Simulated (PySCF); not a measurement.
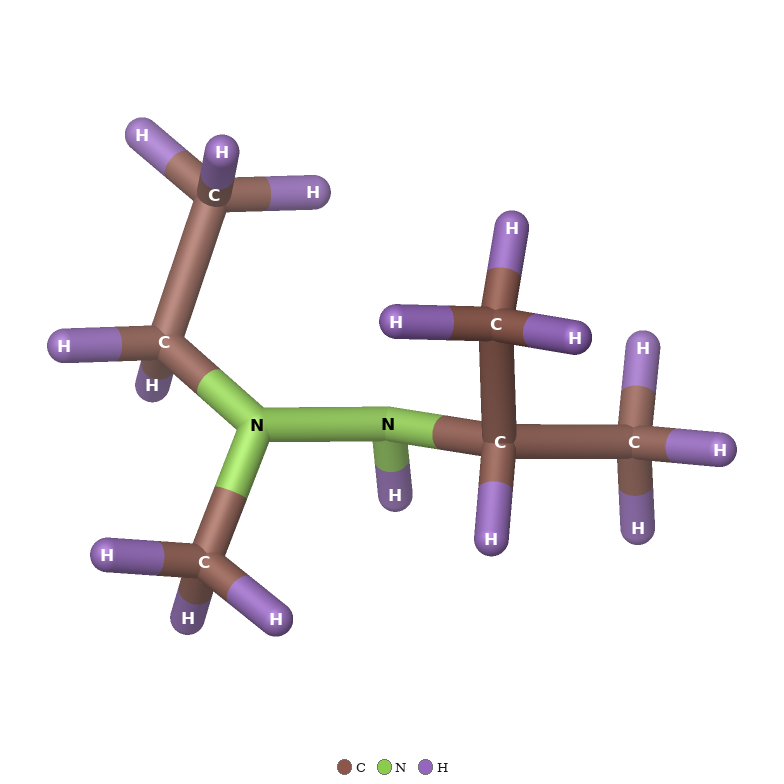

The computed structure is the end point of a GFN2-xTB optimisation. No frequency run is at hand to confirm it as a minimum. Properties computed with PBE0/pcSseg-1, gas phase (PySCF 2.14.0).

What is the HOMO energy (Kohn–Sham orbital)?

Answer. −6.39 eV.

Estimate the dipole moment.

Answer. 1.35 D.

Give the HOMO–LUMO gap at this level.

Answer. 7.77 eV.

The PBE0/pcSseg-1 NMR shielding run behind this (24 atoms in its input) needed 39 s on one thread of Arm Neoverse V2, with a peak memory of 1 GiB. The host was shared with other jobs, which can slow a run.
